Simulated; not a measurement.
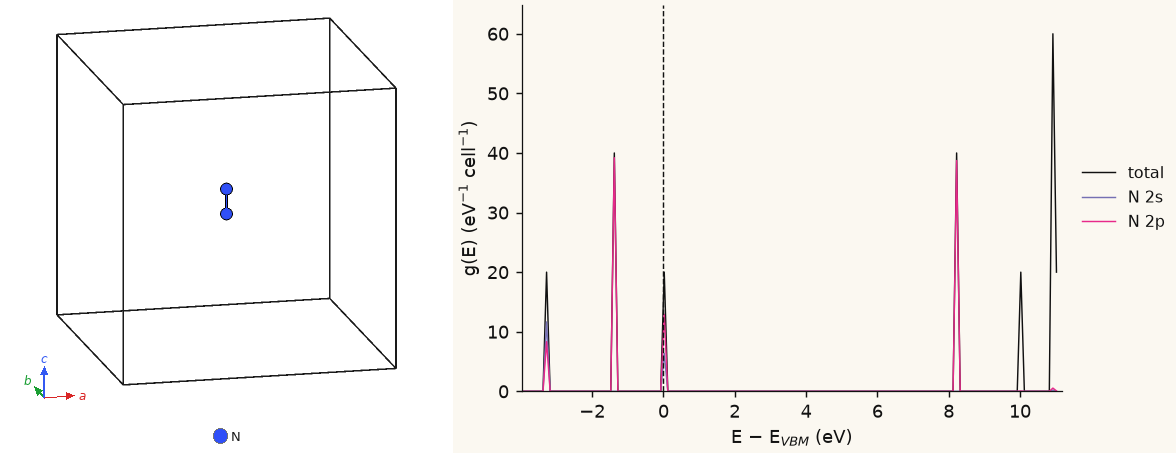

Density of states, beside the structure. Energies are counted from the top of the valence band. The partial curves are projected on Löwdin-orthogonalised atomic shells; they sum to less than the total at higher energies, where shells without a projector contribute.

System: N (molecule), 2 atoms in the cell, molecule type.

```xyz
2
Lattice="12.0000 0.0000 0.0000 0.0000 12.2000 0.0000 0.0000 0.0000 12.4000" Properties=species:S:1:pos:R:3 pbc="T T T"
N     6.0000    6.1000    5.6490
N     6.0000    6.1000    6.7510
```

Method: DFT PBE, scalar-relativistic, plane waves, PAW, no spin polarisation, one k point, Γ, 600 eV cutoff, Gaussian smearing of 0.01 eV.

Is there a gap at the Fermi level, and how wide?

There is a gap; over the k points computed it is 8.24 eV.

Which states form the top of the valence band?

By projected weight, the top eV of the valence band is N 2p (65 %) and N 2s (35 %).

Run time: a run of the PBE single point behind this (2 atoms in its input) needed 25 s of wall time on 2 threads (processor not recorded). The program was a development build.
